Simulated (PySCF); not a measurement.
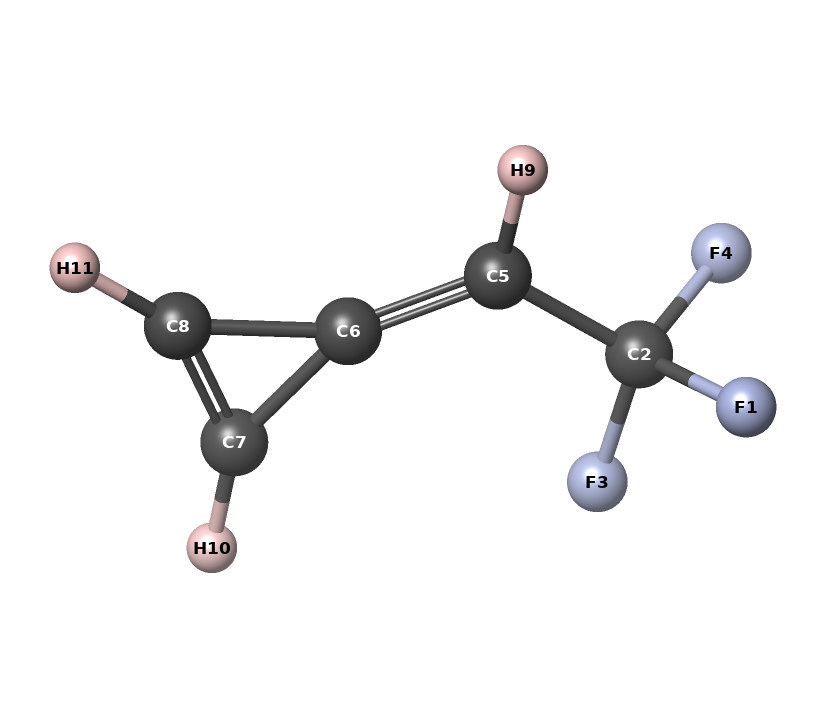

The atoms are numbered. The computed structure is the end point of a PBE0-D3(BJ)/def2-SVP optimisation. No frequency run is at hand to confirm it as a minimum.

Which atoms are bonded, and how long are the bonds?

| bond | length (Å) | order |
| --- | --- | --- |
| F1–C2 | 1.345 | single |
| C2–F3 | 1.341 | single |
| C2–F4 | 1.344 | single |
| C2–C5 | 1.481 | single |
| C5–C6 | 1.334 | double |
| C5–H9 | 1.091 | single |
| C6–C7 | 1.428 | single |
| C6–C8 | 1.430 | single |
| C7–C8 | 1.323 | double |
| C7–H10 | 1.087 | single |
| C8–H11 | 1.088 | single |

Cost: the PBE0-D3(BJ)/def2-SVP geometry optimisation behind this (11 atoms in its input) took 52 s of wall time on one thread of Arm Neoverse V2, with a peak memory of 0.49 GiB. The host was shared with other jobs, which can slow a run.
